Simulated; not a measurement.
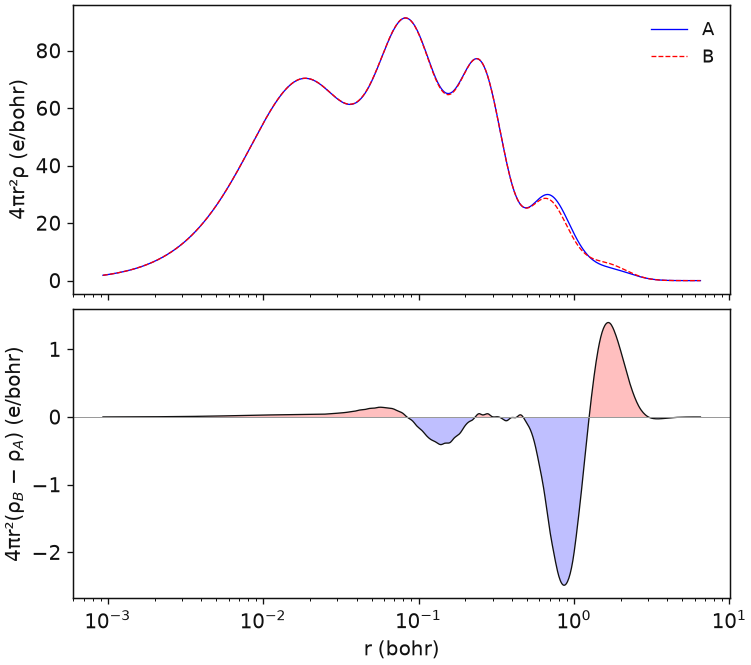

Xe³⁺ (Z = 54, 51 electrons) was computed in two configurations: [Kr] 4d10 5s1 5p4 (high spin); [Kr] 4d8 5s2 5p5 (high spin). Computed with the in-house radial solver: scalar-relativistic Kohn-Sham, SCAN, spin-polarised, spherical densities, finite nucleus.

The plot shows both radial densities and the radial density of run B less that of run A; on the logarithmic r axis, areas aren't charges.

### Which run is A and which is B? Where does the charge move?

A is [Kr] 4d10 5s1 5p4 (high spin); B is [Kr] 4d8 5s2 5p5 (high spin). B holds 1.2 electrons more than A where the difference is positive (most at r = 1.7 bohr) and 1.2 electrons fewer where it is negative (most at r = 0.87 bohr), with no net change. The energy of B less that of A is 111.8 eV.

Cost: of two timed runs behind this, the shorter took 0.24 s of wall time and the longer 0.26 s, on one thread (processor not recorded).
